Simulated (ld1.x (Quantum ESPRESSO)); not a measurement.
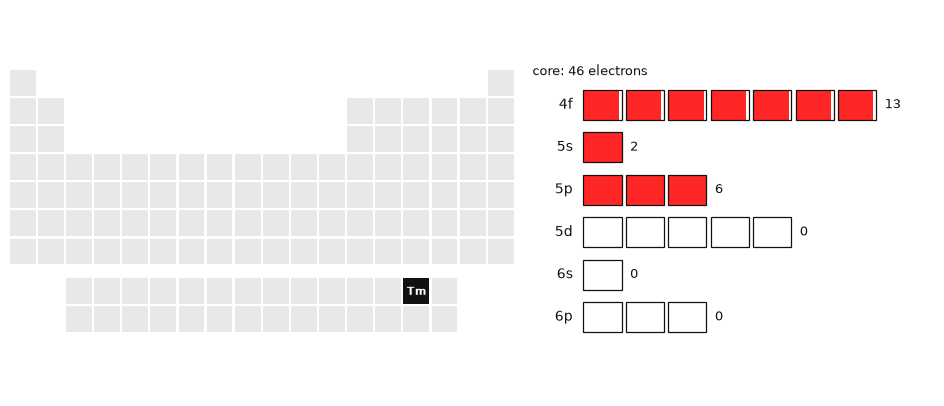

**Figure 1.** Left, the place of thulium in the periodic table; right, the valence shells of the reference configuration: a box for each of the 2l + 1 orbitals, shaded by the share of the shell that is filled, with the electron count at the right.

Pseudopotential generation for Tm

Thulium (Tm, Z = 69), core [Kr] 4d10, reference valence 4f13 5s2 5p6 5d0 6s0 6p0 (an ion of charge +2), valence charge 23. Level asked for: ultrasoft potential, LDA (PZ), fully relativistic, made with ld1.x (Quantum ESPRESSO) 7.5.

**Input file**
```
 &input
   title='Tm', zed=69., rel=2, dft='PZ', iswitch=3,
   config='[Xe] 4f13 5d0 6s0 6p0', rel_dist='average',
   nld=7, rlderiv=2.85, eminld=-7.0, emaxld=5.0, deld=0.02
 /
 &inputp
   pseudotype=3, tm=.true., lloc=-2, rcloc=2.25,
   nlcc=.false.,
   which_augfun='PSQ', rmatch_augfun=0.50,
   file_pseudopw='Tm.UPF', file_wfcaegen='ae.wfc', file_wfcncgen='nc.wfc', file_beta='beta', file_chi='chi', file_wfcusgen='us.wfc'
 /
8
5S  1  0   2.00   0.00  1.55  1.75  0.0
6S  2  0   0.00   0.00  1.55  1.75  0.0
5P  2  1   6.00   0.00  2.05  2.60  0.0
6P  3  1   0.00   0.00  2.05  2.60  0.0
5D  3  2   0.00   0.00  2.05  2.50  0.0
5D  3  2   0.00   1.00  2.05  2.50  0.0
4F  4  3  13.00   0.00  0.60  0.65  0.0
4F  4  3   0.00  -0.75  0.60  0.65  0.0
 &test
   configts(1)='4f13 5s2 5p6 5d0 6s0 6p0'
 /
```

Hardware: 1 CPU thread, shared host.

Launched with:
```bash
ld1.x < Tm.in > Tm.out
```

**Output**
```
     Program LD1 v.7.5
     --------------------------- All-electron run ----------------------------

     Tm
     dirac relativistic calculation

     atomic number is 69.00
     dft =PZ   lsd =0 sic =0 latt =0  beta=0.20 tr2=1.0E-14
     Exchange-correlation= PZ
                           (   1   1   0   0   0   0   0)
     mesh =1269 r(mesh) = 101.07810 a.u. xmin = -7.00 dx = 0.01250
     1 Ry =  13.60569312 eV, c = 137.03599908

     n l j   nl                  e(Ry)          e(Ha)          e(eV)
     Spin orbit split results
     1 0 0.5 1S 1( 2.00)     -4349.7513     -2174.8756    -59181.3807
     2 0 0.5 2S 1( 2.00)      -734.4130      -367.2065     -9992.1985
     2 1 0.5 2P 1( 2.00)      -700.2675      -350.1337     -9527.6241
     2 1 1.5 2P 1( 4.00)      -628.3009      -314.1504     -8548.4686
     3 0 0.5 3S 1( 2.00)      -165.8309       -82.9155     -2256.2446
     3 1 0.5 3P 1( 2.00)      -150.7811       -75.3906     -2051.4816
     3 1 1.5 3P 1( 4.00)      -135.5896       -67.7948     -1844.7905
     4 0 0.5 4S 1( 2.00)       -33.4774       -16.7387      -455.4827
     4 1 0.5 4P 1( 2.00)       -27.4285       -13.7143      -373.1838
     4 1 1.5 4P 1( 4.00)       -23.9851       -11.9925      -326.3338
     3 2 1.5 3D 1( 4.00)      -109.8372       -54.9186     -1494.4116
     3 2 2.5 3D 1( 6.00)      -106.5142       -53.2571     -1449.2000
     5 0 0.5 5S 1( 2.00)        -5.0099        -2.5049       -68.1626
     5 1 0.5 5P 1( 2.00)        -3.3705        -1.6853       -45.8586
     5 1 1.5 5P 1( 4.00)        -2.9430        -1.4715       -40.0419
     4 2 1.5 4D 1( 4.00)       -14.0192        -7.0096      -190.7406
     4 2 2.5 4D 1( 6.00)       -13.3930        -6.6965      -182.2204
     4 3 2.5 4F 1( 5.57)        -1.3616        -0.6808       -18.5260
     4 3 3.5 4F 1( 7.43)        -1.2732        -0.6366       -17.3233
     5 2 1.5 5D 1( 0.00)        -1.0177        -0.5089       -13.8472
     5 2 2.5 5D 1( 0.00)        -0.9900        -0.4950       -13.4694
     6 0 0.5 6S 1( 0.00)        -1.1080        -0.5540       -15.0756
     6 1 0.5 6P 1( 0.00)        -0.7898        -0.3949       -10.7454
     6 1 1.5 6P 1( 0.00)        -0.7363        -0.3682       -10.0184
     Averaged results
     1 0     1S 1( 2.00)     -4349.7513     -2174.8756    -59181.3807
     2 0     2S 1( 2.00)      -734.4130      -367.2065     -9992.1985
     2 1     2P 1( 6.00)      -652.2897      -326.1449     -8874.8538
     3 0     3S 1( 2.00)      -165.8309       -82.9155     -2256.2446
     3 1     3P 1( 6.00)      -140.6534       -70.3267     -1913.6875
     4 0     4S 1( 2.00)       -33.4774       -16.7387      -455.4827
     4 1     4P 1( 6.00)       -25.1329       -12.5664      -341.9505
     3 2     3D 1(10.00)      -107.8434       -53.9217     -1467.2847
     5 0     5S 1( 2.00)        -5.0099        -2.5049       -68.1626
     5 1     5P 1( 6.00)        -3.0855        -1.5428       -41.9808
     4 2     4D 1(10.00)       -13.6434        -6.8217      -185.6285
     4 3     4F 1(13.00)        -1.3111        -0.6556       -17.8388
     5 2     5D 1( 0.00)        -1.0011        -0.5005       -13.6205
     6 0     6S 1( 0.00)        -1.1080        -0.5540       -15.0756
     6 1     6P 1( 0.00)        -0.7541        -0.3771       -10.2607

     final scf error:  3.4E-15 reached in  31 iterations

     Etot =  -27146.006054 Ry,  -13573.003027 Ha, -369340.227889 eV

     Ekin =   30057.453970 Ry,   15028.726985 Ha,  408952.494769 eV
     Encl =  -67239.502885 Ry,  -33619.751442 Ha, -914840.041993 eV
     Eh   =   10592.124104 Ry,    5296.062052 Ha,  144113.190077 eV
     Exc  =    -556.081243 Ry,    -278.040621 Ha,   -7565.870743 eV

     normalization and overlap integrals

     s(1S/1S) =  1.000000  <r> =   0.0200  <r2> =    0.0005  r(max) =   0.0126
     s(2S/2S) =  1.000000  <r> =   0.0843  <r2> =    0.0085  r(max) =   0.0718
     s(2P/2P) =  1.000000  <r> =   0.0701  <r2> =    0.0061  r(max) =   0.0545
     s(2P/2P) =  1.000000  <r> =   0.0775  <r2> =    0.0073  r(max) =   0.0603
     s(3S/3S) =  1.000000  <r> =   0.2207  <r2> =    0.0558  r(max) =   0.2026
     s(3P/3P) =  1.000000  <r> =   0.2104  <r2> =    0.0515  r(max) =   0.1903
     s(3P/3P) =  1.000000  <r> =   0.2243  <r2> =    0.0584  r(max) =   0.2051
     s(4S/4S) =  1.000000  <r> =   0.4980  <r2> =    0.2804  r(max) =   0.4623
     s(4P/4P) =  1.000000  <r> =   0.5063  <r2> =    0.2922  r(max) =   0.4681
     s(4P/4P) =  1.000000  <r> =   0.5386  <r2> =    0.3304  r(max) =   0.4921
     s(3D/3D) =  1.000000  <r> =   0.1974  <r2> =    0.0458  r(max) =   0.1618
     s(3D/3D) =  1.000000  <r> =   0.2017  <r2> =    0.0477  r(max) =   0.1638
     s(5S/5S) =  1.000000  <r> =   1.2296  <r2> =    1.7049  r(max) =   1.0952
     s(5P/5P) =  1.000000  <r> =   1.3863  <r2> =    2.1884  r(max) =   1.1953
     s(5P/5P) =  1.000000  <r> =   1.4982  <r2> =    2.5568  r(max) =   1.2884
     s(4D/4D) =  1.000000  <r> =   0.5655  <r2> =    0.3718  r(max) =   0.4983
     s(4D/4D) =  1.000000  <r> =   0.5769  <r2> =    0.3869  r(max) =   0.5045
     s(4F/4F) =  1.000000  <r> =   0.7884  <r2> =    0.8460  r(max) =   0.4921
     s(4F/4F) =  1.000000  <r> =   0.8082  <r2> =    0.8964  r(max) =   0.4983
     s(5D/5D) =  1.000000  <r> =   2.3619  <r2> =    6.5685  r(max) =   1.8513
     s(5D/5D) =  1.000000  <r> =   2.4215  <r2> =    6.8972  r(max) =   1.8982
     s(6S/6S) =  1.000000  <r> =   3.2231  <r2> =   11.6357  r(max) =   2.8674
     s(6P/6P) =  1.000000  <r> =   3.8801  <r2> =   16.9351  r(max) =   3.4587
     s(6P/6P) =  1.000000  <r> =   4.1205  <r2> =   19.0919  r(max) =   3.6818

     ------------------------ End of All-electron run ------------------------

     --------------------- Generating US pseudopotential ---------------------

      Generating local potential from pseudized AE potential:
      Matching radius rcloc =   2.2500
      Enforcing V''(0)=0 (lloc=-2)

      Local pseudo, rcloc= 2.261 Estimated cut-off energy=     6.04 Ry

     Fully relativistic calculation: |psi|^2

     Wfc 5S LC norm =  0.99968576 SC norm =  0.00031421 missing  0.00000003

     Wfc 6S LC norm =  0.99994962 SC norm =  0.00004755 missing  0.00000282

     Wfc 5P LC norm =  0.99975460 SC norm =  0.00024534 missing  0.00000006

     Wfc 5P LC norm =  0.99978954 SC norm =  0.00021016 missing  0.00000030

     Wfc 6P LC norm =  0.99996354 SC norm =  0.00003604 missing  0.00000041

     Wfc 6P LC norm =  0.99996666 SC norm =  0.00002910 missing  0.00000424

     Wfc 5D LC norm =  0.99991941 SC norm =  0.00008053 missing  0.00000006

     Wfc 5D LC norm =  0.99992372 SC norm =  0.00007215 missing  0.00000413

     Wfc 4F LC norm =  0.99932481 SC norm =  0.00067519 missing  0.00000000

     Wfc 4F LC norm =  0.99934402 SC norm =  0.00065584 missing  0.00000014
      Wfc-us  5S rcutus= 1.761  Estimated cut-off energy=    17.17 Ry
      Wfc-us  6S rcutus= 1.761  Estimated cut-off energy=    33.39 Ry
      Wfc-us  5P rcutus= 2.627  Estimated cut-off energy=    12.76 Ry
      Wfc-us  5P rcutus= 2.627  Estimated cut-off energy=    12.57 Ry
      Wfc-us  6P rcutus= 2.627  Estimated cut-off energy=     9.84 Ry
      Wfc-us  6P rcutus= 2.627  Estimated cut-off energy=    23.82 Ry
      Wfc-us  5D rcutus= 2.499  Estimated cut-off energy=    18.31 Ry
      Wfc-us  5D rcutus= 2.499  Estimated cut-off energy=    18.26 Ry
      Wfc-us  5D rcutus= 2.499  Estimated cut-off energy=    32.32 Ry
      Wfc-us  5D rcutus= 2.499  Estimated cut-off energy=    31.84 Ry
      Wfc-us  4F rcutus= 0.648  Estimated cut-off energy=   368.13 Ry
      Wfc-us  4F rcutus= 0.648  Estimated cut-off energy=   367.85 Ry
      Wfc-us  4F rcutus= 0.648  Estimated cut-off energy=   370.04 Ry
      Wfc-us  4F rcutus= 0.648  Estimated cut-off energy=   369.45 Ry

 %%%%%%%%%%%%%%%%%%%%%%%%%%%%%%%%%%%%%%%%%%%%%%%%%%%%%%%%%%%%%%%%%%%%%%%%%%%%%%
     Error in routine find_q (1):
     problem finding q
 %%%%%%%%%%%%%%%%%%%%%%%%%%%%%%%%%%%%%%%%%%%%%%%%%%%%%%%%%%%%%%%%%%%%%%%%%%%%%%

     stopping ...
```

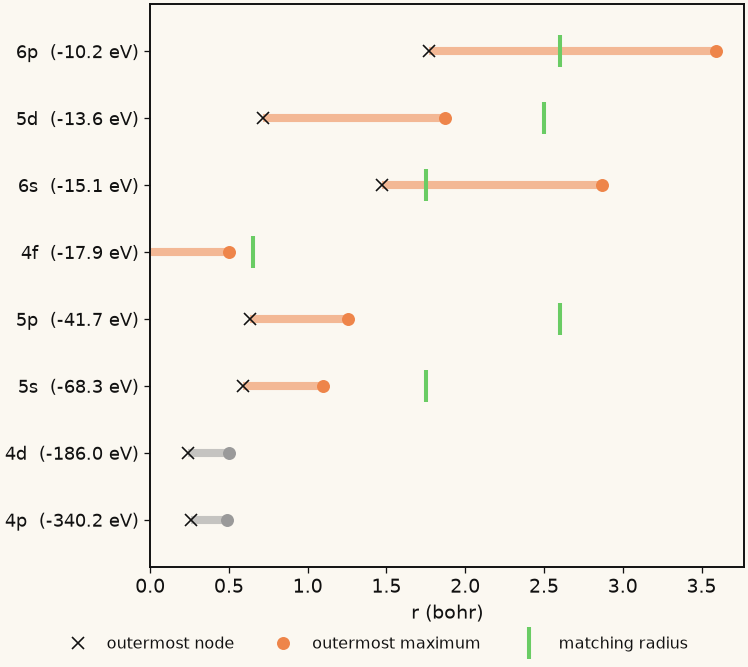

**Figure 2.** Outer shells of the all-electron reference atom: each bar runs from the outermost node (or the nucleus) to the outermost maximum of u(r); the tick is the radius chosen for the pseudo-wave. Shells without a tick have no pseudo-wave of their own. Levels, nodes and maxima are from ld1.x, scalar-relativistic.

- Radii against the shells: 5s: 1.75 bohr, outside the maximum; 5p: 2.60 bohr, outside the maximum; 4f: 0.65 bohr, outside the maximum; 6s: 1.75 bohr, between node and maximum; 5d: 2.50 bohr, outside the maximum; 6p: 2.60 bohr, between node and maximum.

**What the run reported**

- outcome: ended with an error

**Diagnosis**

The generator stopped with the message “find_q: problem finding q”. In words: no Bessel wave vectors were found that match the logarithmic derivative at the chosen radius.

Run time: the run behind this lasted 0.24 s of wall time on one thread (processor not recorded).
